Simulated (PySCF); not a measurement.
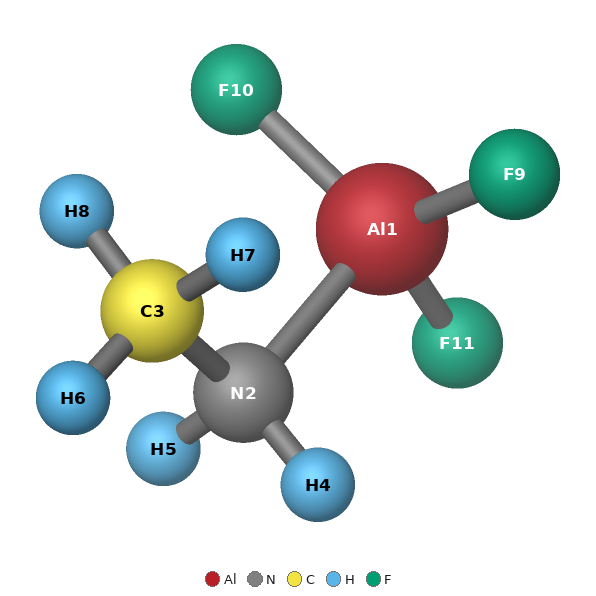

Computed geometry: PBE0-D3(BJ)/def2-SVP optimisation. No frequency run is at hand to confirm it as a minimum. Properties computed with delta-SCF UKS SCAN, pcX-2 on the ionised atom (unc-x2c-TZVPall on a metal), pcseg-1 elsewhere, spin-free X2C (PySCF 2.14.0).

Give the core-electron binding energies (to vacuum; p and d levels without spin–orbit splitting) of Al1 1s, Al1 2p, N2 1s, C3 1s, F9 1s.

```
atom  level  binding energy (eV)
 Al1     1s               1567.9
 Al1     2p                 81.2
  N2     1s                408.1
  C3     1s                293.2
  F9     1s                691.3
```

Time and hardware: the PySCF run behind this (11 atoms in its input) took 19 s (wall time) on one thread of Intel Xeon 6975P-C, with a peak memory of 0.46 GiB. The host was shared with other jobs, which can slow a run.
